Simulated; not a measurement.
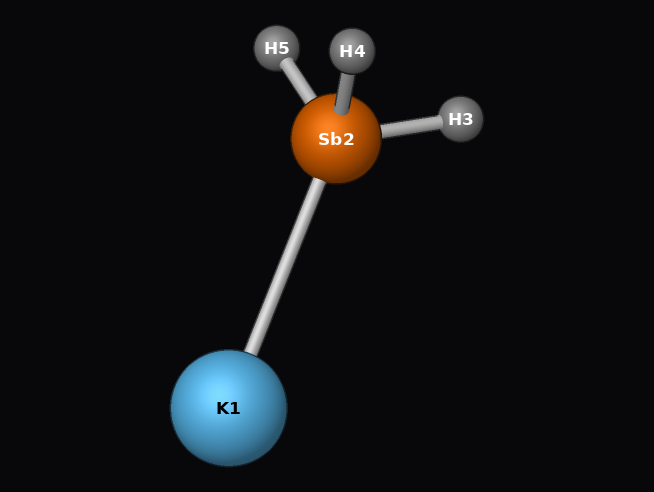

The questions are on Mulliken charges. State: charge +1, singlet. The geometry was computed by an optimisation with PBE-D4/def2-SVP. No frequency run is at hand to confirm it as a minimum. Method: RKS PBE-D4/def2-SVP, core potentials on Sb.

List the Mulliken charges.

```json
{"atom": "K1", "value (e)": "0.87"}
{"atom": "Sb2", "value (e)": "0.04"}
{"atom": "H3", "value (e)": "0.03"}
{"atom": "H4", "value (e)": "0.03"}
{"atom": "H5", "value (e)": "0.03"}
```

Mulliken values depend strongly on the basis set and can even reverse the polarity of a bond.

The run behind this (5 atoms in its input) took 7.5 s (wall time) on 2 threads of Arm Neoverse V1. The host was shared, and the program was a development build.
